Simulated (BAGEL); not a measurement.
# HF/STO-3G (density fitting with qzvpp-jkfit) run of C3H3FS (SMILES FCC1=CS1)

Aim: the vertical ionisation energy of C3H3FS at HF/STO-3G (density fitting with qzvpp-jkfit), from 2 runs. 

Program for the calculation: BAGEL 1.2.2.

### 1 The molecule

The species is C3H3FS (8 atoms), meant as a singlet with charge 0. SMILES: `FCC1=CS1`. The shape is that of a PBE0-D4/def2-TZVP optimisation. This is one conformer, not always the lowest.

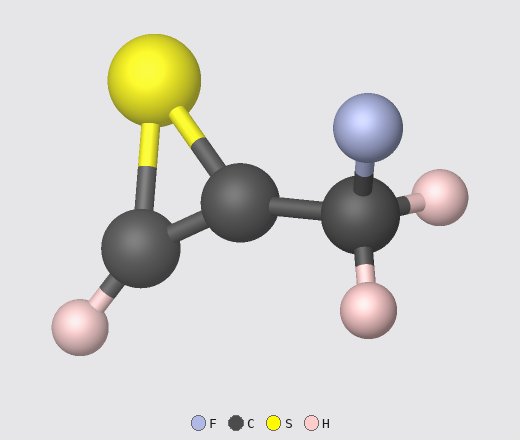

Viewed from a chosen angle; fluorine light blue, carbon dark grey, sulfur yellow, hydrogen pink.

### 2 The energy at HF/STO-3G (density fitting with qzvpp-jkfit)

input.json

```json
{ "bagel" : [

{
  "title" : "molecule",
  "basis" : "sto-3g",
  "df_basis" : "qzvpp-jkfit",
  "angstrom" : true,
  "geometry" : [
    { "atom" : "F", "xyz" : [   -0.195000,    1.657900,    1.248100 ] },
    { "atom" : "C", "xyz" : [    0.541600,    0.889100,    0.375800 ] },
    { "atom" : "C", "xyz" : [   -0.249000,   -0.228300,   -0.139300 ] },
    { "atom" : "C", "xyz" : [   -0.413600,   -1.457200,   -0.438900 ] },
    { "atom" : "S", "xyz" : [   -1.806800,   -0.481900,   -1.090600 ] },
    { "atom" : "H", "xyz" : [    1.422600,    0.509300,    0.902100 ] },
    { "atom" : "H", "xyz" : [    0.858000,    1.528900,   -0.455500 ] },
    { "atom" : "H", "xyz" : [   -0.065800,   -2.474800,   -0.457600 ] }
  ]
},
{ "title" : "hf" },
{ "title" : "print", "file" : "orbitals.molden", "orbitals" : true }

]}
```

Launch:

```
BAGEL_NUM_THREADS=1 BAGEL input.json > input.out
```

Log:

```text
* using 1 threads per process

  ===============================================================
  ===============================================================

  *** Geometry ***

  { "atom" : "F", "xyz" : [     -0.368497,      3.132977,      2.358567 ] },
  { "atom" : "C", "xyz" : [      1.023476,      1.680155,      0.710159 ] },
  { "atom" : "C", "xyz" : [     -0.470542,     -0.431424,     -0.263239 ] },
  { "atom" : "C", "xyz" : [     -0.781591,     -2.753709,     -0.829401 ] },
  { "atom" : "S", "xyz" : [     -3.414357,     -0.910659,     -2.060935 ] },
  { "atom" : "H", "xyz" : [      2.688324,      0.962438,      1.704722 ] },
  { "atom" : "H", "xyz" : [      1.621385,      2.889202,     -0.860770 ] },
  { "atom" : "H", "xyz" : [     -0.124344,     -4.676694,     -0.864739 ] },

  Number of auxiliary basis functions:      484

  Since a DF basis is specified, we compute 2- and 3-index integrals:
    o Being stored without compression. Storage requirement is 0.004 GB

  Number of basis functions:       32
  Number of electrons      :       46

    * METHOD: MOLECULE                             0.15

  *** RHF ***

  === Nuclear Repulsion ===
   199.7043805769

      * DIIS with orbital gradients will be used.

  === RHF iteration (sto-3g) ===
      0       -604.88353443          0.01946318           0.02
      1       -605.01242358          0.00663674           0.02
      2       -605.02751724          0.00149626           0.02
      3       -605.02832742          0.00063436           0.02
      4       -605.02846319          0.00009820           0.02
      5       -605.02846791          0.00002908           0.02
      6       -605.02846858          0.00001351           0.02
      7       -605.02846878          0.00000604           0.02
      8       -605.02846883          0.00000210           0.02
      9       -605.02846884          0.00000066           0.02
     10       -605.02846884          0.00000028           0.02
     11       -605.02846884          0.00000010           0.02
     12       -605.02846884          0.00000005           0.02
     13       -605.02846884          0.00000002           0.02
     14       -605.02846884          0.00000001           0.02
    * SCF iteration converged.

    * Permanent dipole moment:
           (   -0.661431,     0.309858,     0.098228) a.u.

    * METHOD: HF                                   0.40

    * METHOD: PRINT                                0.00

  ===============================================================
```

Run time: 0.7 s. Hardware: 1 thread of Arm Neoverse V2, shared host.

### 3 The doublet cation at the same level

job.json

```json
{ "bagel": [

{
  "title": "molecule",
  "basis": "sto-3g",
  "df_basis": "qzvpp-jkfit",
  "angstrom": true,
  "geometry": [
    { "atom": "F", "xyz": [   -0.195000,    1.657900,    1.248100 ] },
    { "atom": "C", "xyz": [    0.541600,    0.889100,    0.375800 ] },
    { "atom": "C", "xyz": [   -0.249000,   -0.228300,   -0.139300 ] },
    { "atom": "C", "xyz": [   -0.413600,   -1.457200,   -0.438900 ] },
    { "atom": "S", "xyz": [   -1.806800,   -0.481900,   -1.090600 ] },
    { "atom": "H", "xyz": [    1.422600,    0.509300,    0.902100 ] },
    { "atom": "H", "xyz": [    0.858000,    1.528900,   -0.455500 ] },
    { "atom": "H", "xyz": [   -0.065800,   -2.474800,   -0.457600 ] }
  ]
},
{ "title": "uhf", "charge": 1, "nopen": 1 },
{ "title": "print", "file": "orbitals.molden", "orbitals": true }

]}
```

Launch:

```
BAGEL_NUM_THREADS=1 BAGEL job.json > job.out
```

Log:

```text
* using 1 threads per process

  ===============================================================
  ===============================================================

  *** Geometry ***

  { "atom" : "F", "xyz" : [     -0.368497,      3.132977,      2.358567 ] },
  { "atom" : "C", "xyz" : [      1.023476,      1.680155,      0.710159 ] },
  { "atom" : "C", "xyz" : [     -0.470542,     -0.431424,     -0.263239 ] },
  { "atom" : "C", "xyz" : [     -0.781591,     -2.753709,     -0.829401 ] },
  { "atom" : "S", "xyz" : [     -3.414357,     -0.910659,     -2.060935 ] },
  { "atom" : "H", "xyz" : [      2.688324,      0.962438,      1.704722 ] },
  { "atom" : "H", "xyz" : [      1.621385,      2.889202,     -0.860770 ] },
  { "atom" : "H", "xyz" : [     -0.124344,     -4.676694,     -0.864739 ] },

  Number of auxiliary basis functions:      484

  Since a DF basis is specified, we compute 2- and 3-index integrals:
    o Being stored without compression. Storage requirement is 0.004 GB

  Number of basis functions:       32
  Number of electrons      :       46

    * METHOD: MOLECULE                             0.15

  *** Open-shell HF ***

  === Nuclear Repulsion ===
   199.7043805769

      * DIIS with orbital gradients will be used.

  === UHF iteration (sto-3g) ===
      0       -604.68205239          0.04298739           0.04
      1       -604.81484600          0.02161422           0.04
      2       -604.84525341          0.01175588           0.04
      3       -604.85835719          0.00234744           0.04
      4       -604.86057483          0.00128273           0.04
      5       -604.86140314          0.00060297           0.04
      6       -604.86162003          0.00018962           0.04
      7       -604.86165311          0.00005164           0.04
      8       -604.86166508          0.00001988           0.04
      9       -604.86167320          0.00001307           0.04
     10       -604.86168053          0.00000737           0.04
     11       -604.86168249          0.00000402           0.04
     12       -604.86168280          0.00000352           0.04
     13       -604.86168287          0.00000325           0.04
     14       -604.86168296          0.00000324           0.04
     15       -604.86168301          0.00000319           0.04
     16       -604.86168320          0.00000312           0.04
     17       -604.86168341          0.00000306           0.04
     18       -604.86168357          0.00000295           0.04
     19       -604.86168384          0.00000288           0.04
     20       -604.86168466          0.00000243           0.04
     21       -604.86168523          0.00000182           0.04
     22       -604.86168583          0.00000121           0.04
     23       -604.86168593          0.00000066           0.04
     24       -604.86168596          0.00000032           0.04
     25       -604.86168597          0.00000014           0.04
     26       -604.86168597          0.00000007           0.04
     27       -604.86168597          0.00000003           0.04
     28       -604.86168597          0.00000002           0.04
     29       -604.86168597          0.00000001           0.04
     30       -604.86168597          0.00000001           0.04
    * SCF iteration converged.

    * S^2 (UHF) is 0.7638

    * Permanent dipole moment:
           (    0.063812,     1.339652,     0.993970) a.u.

    * METHOD: UHF                                  1.40

    * METHOD: PRINT                                0.00

  ===============================================================
```

It took 1.7 s on 1 thread of Arm Neoverse V2, shared host.

### 4 Results

At HF/STO-3G (density fitting with qzvpp-jkfit):

| quantity | value |
| --- | --- |
| singlet C3H3FS: total energy | -605.02847 Eh |
| singlet C3H3FS: dipole moment | 1.87 D |
| singlet C3H3FS: HOMO energy | -5.46 eV |
| singlet C3H3FS: LUMO energy | 8.08 eV |
| singlet C3H3FS: HOMO–LUMO gap | 13.54 eV |
| doublet cation: total energy | -604.86169 Eh |
| doublet cation: ⟨S²⟩ | 0.764 |
| vertical ionisation energy (to the doublet cation) | 4.538 eV |

In words: Removing an electron at fixed nuclei costs 4.54 eV (105 kcal/mol). The negative HOMO energy of the first species, 5.46 eV, lies 0.92 eV above that difference. In a minimal basis such a difference can be off by several eV, whatever the method.
